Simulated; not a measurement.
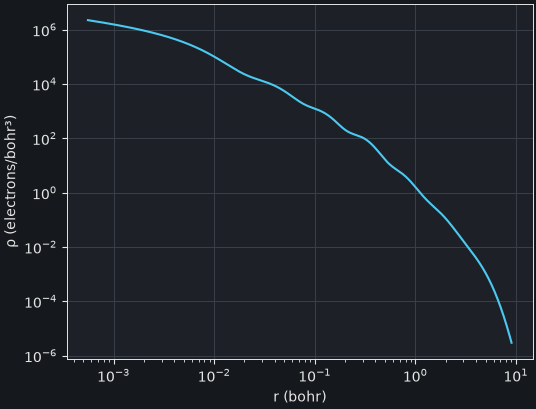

*The electron density ρ(r) on a logarithmic scale.*

The density falls from 2.2×10⁶ electrons/bohr³ at the inner end (r = 0.00056 bohr) to 0.001 at r = 5.06 bohr, a common measure of the size of an atom or ion. The steps in the slope mark the shells; the radial density has its minima at 0.018, 0.077 and 0.22 bohr.

## Run report: Th (charge +0.75), atomic calculation

System: Th with charge +0.75 in the configuration [Rn] 6d2 7s1.25 (6d: 1 up, 1 down, 7s: 1 up, 0.25 down).
Method: scalar-relativistic Kohn-Sham, SCAN, spin-polarised, spherical densities, finite nucleus (the in-house radial solver).

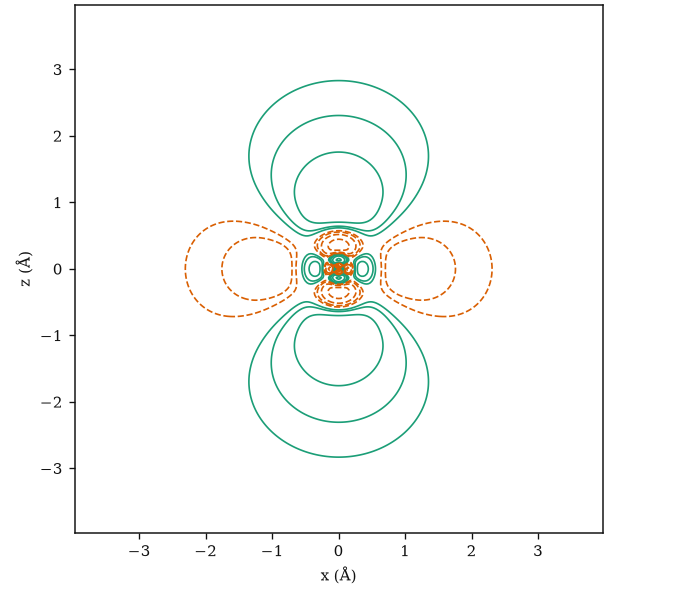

*One occupied orbital of down spin is shown. In the xz plane through the nucleus, contours of ψ are drawn, solid for positive and dashed for negative values, each about twice the one before. (1 bohr = 0.529 Å.) The radial function comes from the spherical calculation and is multiplied by a real spherical harmonic; the overall sign is chosen so that the largest lobe of P(r) is positive; at the scalar-relativistic level it is the large component.*

It is 6d(z²) of down spin. It has two nodal cones about z and 3 radial nodes, at r = 0.160, 0.430 and 1.12 bohr; only the outer 2 can be made out at this scale. The outermost maximum of P² lies at 2.43 bohr, ⟨r⟩ = 2.96 bohr, 90 % of the charge lies within 4.52 bohr, and the eigenvalue is −6.78 eV, with 1 electron in the shell for this spin.

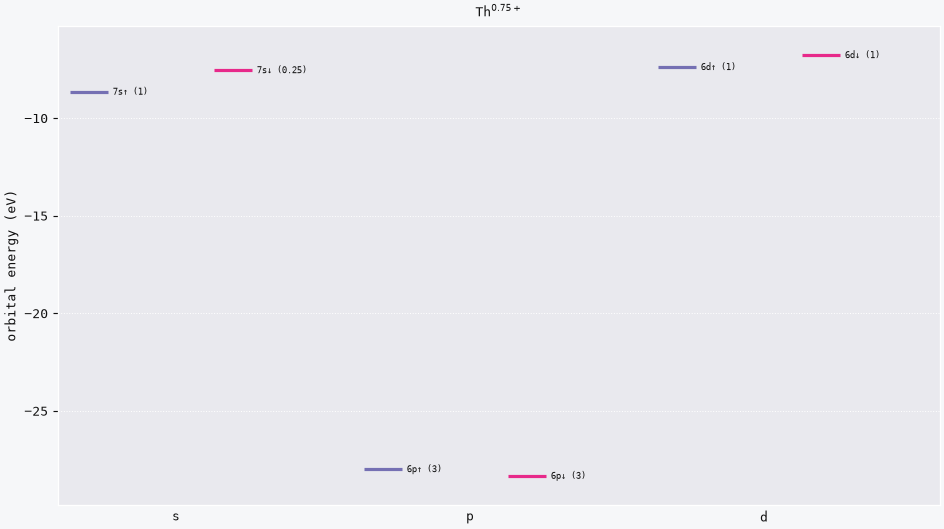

*The outer levels are drawn by angular momentum (occupations in brackets, up spins at the left of each column and down spins at the right).*

The highest occupied level is 6d down at −6.78 eV. The highest 4 occupied levels, from the top down, are 6d down (−6.78 eV), 6d up (−7.39 eV), 7s down (−7.55 eV), 7s up (−8.66 eV). The largest exchange splitting (down less up) among the shells drawn in both spins is that of 7s, 1.10 eV.

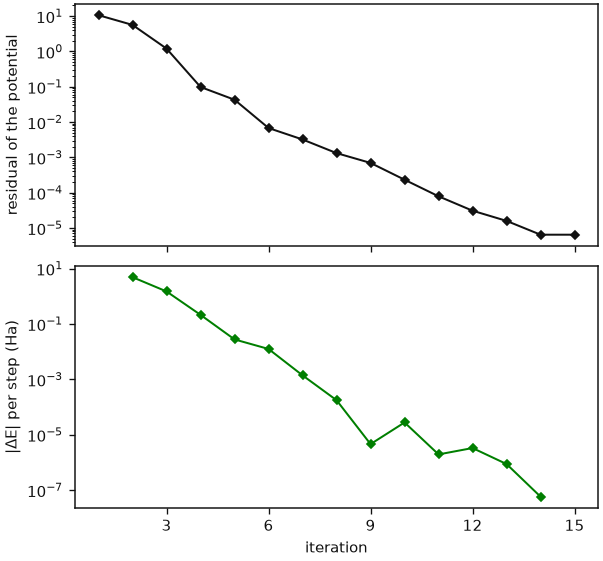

*Convergence: residual of the potential and change of the energy from step to step (the smallest changes aren't drawn) against the iteration.*

The residual falls almost steadily, with no more than small rises or pauses. It goes from 11 to 6.5×10⁻⁶ in 15 steps.

Input and output of the run follow.

## The input
```
Z 90
configuration [Rn] 6d1 6d1 7s1 7s0.25
relativity scalar-relativistic
functional scan,scan
spin polarised
nucleus finite rms 5.7848 fm
c 137.035999084
```

Energies in input and log are in hartree, lengths in bohr (the nuclear radius in fm).

The run was one of a batch that the task file lists, launched with:
```bash
python <driver script> task.json out
```

## The program's output
```
1s      1   1.0000       -4043.75490122
2s      1   1.0000        -751.31882185
2p      1   3.0000        -628.99960900
3s      1   1.0000        -189.01037806
3p      1   3.0000        -154.70068258
3d      1   5.0000        -123.75504533
4s      1   1.0000         -47.94227022
4p      1   3.0000         -36.67819579
4d      1   5.0000         -24.91879544
4f      1   7.0000         -12.37617228
5s      1   1.0000         -10.70810882
5p      1   3.0000          -7.28533421
5d      1   5.0000          -3.55410703
6s      1   1.0000          -1.86423162
6p      1   3.0000          -1.02894859
6d      1   1.0000          -0.27170327
7s      1   1.0000          -0.31818224
1s      2   1.0000       -4043.75450127
2s      2   1.0000        -751.31861908
2p      2   3.0000        -628.99940023
3s      2   1.0000        -189.01027109
3p      2   3.0000        -154.70055295
3d      2   5.0000        -123.75487074
4s      2   1.0000         -47.94221409
4p      2   3.0000         -36.67812885
4d      2   5.0000         -24.91859257
4f      2   7.0000         -12.37577419
5s      2   1.0000         -10.71014084
5p      2   3.0000          -7.28713404
5d      2   5.0000          -3.55347258
6s      2   1.0000          -1.88098689
6p      2   3.0000          -1.04159659
6d      2   1.0000          -0.24923672
7s      2   0.2500          -0.27758200
Etot -26437.314341223242
Ekin 30784.331912722853
Encl -66625.67935814532
Eh 9858.819346575361
Exc -454.78624237613303
err 6.474157923357717e-06
it 15
```

## Orbitals

| orbital | occupation | energy (eV) | ⟨r⟩ (bohr) | outer maximum (bohr) |
| --- | --- | --- | --- | --- |
| 1s up | 1 | −110036.2 | 0.01410 | 0.00845 |
| 1s down | 1 | −110036.2 | 0.01410 | 0.00845 |
| 2s up | 1 | −20444.4 | 0.05920 | 0.0499 |
| 2s down | 1 | −20444.4 | 0.05920 | 0.0499 |
| 2p up | 3 | −17116.0 | 0.05486 | 0.0424 |
| 2p down | 3 | −17115.9 | 0.05486 | 0.0424 |
| 3s up | 1 | −5143.2 | 0.1526 | 0.141 |
| 3s down | 1 | −5143.2 | 0.1526 | 0.141 |
| 3p up | 3 | −4209.6 | 0.1564 | 0.143 |
| 3p down | 3 | −4209.6 | 0.1564 | 0.143 |
| 3d up | 5 | −3367.5 | 0.1423 | 0.117 |
| 3d down | 5 | −3367.5 | 0.1423 | 0.117 |
| 4s up | 1 | −1304.6 | 0.3316 | 0.315 |
| 4s down | 1 | −1304.6 | 0.3316 | 0.315 |
| 4p up | 3 | −998.065 | 0.3560 | 0.335 |
| 4p down | 3 | −998.063 | 0.3560 | 0.335 |
| 4d up | 5 | −678.075 | 0.3705 | 0.339 |
| 4d down | 5 | −678.069 | 0.3705 | 0.339 |
| 4f up | 7 | −336.773 | 0.3703 | 0.297 |
| 4f down | 7 | −336.762 | 0.3703 | 0.297 |
| 5s down | 1 | −291.438 | 0.6988 | 0.661 |
| 5s up | 1 | −291.382 | 0.6987 | 0.661 |
| 5p down | 3 | −198.293 | 0.7850 | 0.733 |
| 5p up | 3 | −198.244 | 0.7849 | 0.733 |
| 5d up | 5 | −96.712 | 0.9287 | 0.832 |
| 5d down | 5 | −96.695 | 0.9289 | 0.832 |
| 6s down | 1 | −51.184 | 1.543 | 1.41 |
| 6s up | 1 | −50.728 | 1.537 | 1.41 |
| 6p down | 3 | −28.343 | 1.872 | 1.68 |
| 6p up | 3 | −27.999 | 1.890 | 1.68 |
| 7s up | 1 | −8.658 | 3.767 | 3.35 |
| 7s down | 0.25 | −7.553 | 3.904 | 3.47 |
| 6d up | 1 | −7.393 | 2.982 | 2.41 |
| 6d down | 1 | −6.782 | 2.958 | 2.43 |

## Results in brief

- outcome: converged
- total energy: −26437.3143 hartree
- kinetic energy: 30784.3319 hartree
- electron–nucleus energy: −66625.6794 hartree
- Hartree energy: 9858.8193 hartree
- exchange–correlation energy: −454.786242 hartree
- radius at density 0.001 e/bohr³: 5.06 bohr
- SCF iterations: 15
- hardware: 1 thread of Arm Neoverse N1, 69 GiB of memory available, shared host

The run behind this took 0.47 s of wall time on one thread of Arm Neoverse N1. The machine was shared, so the time is rough.
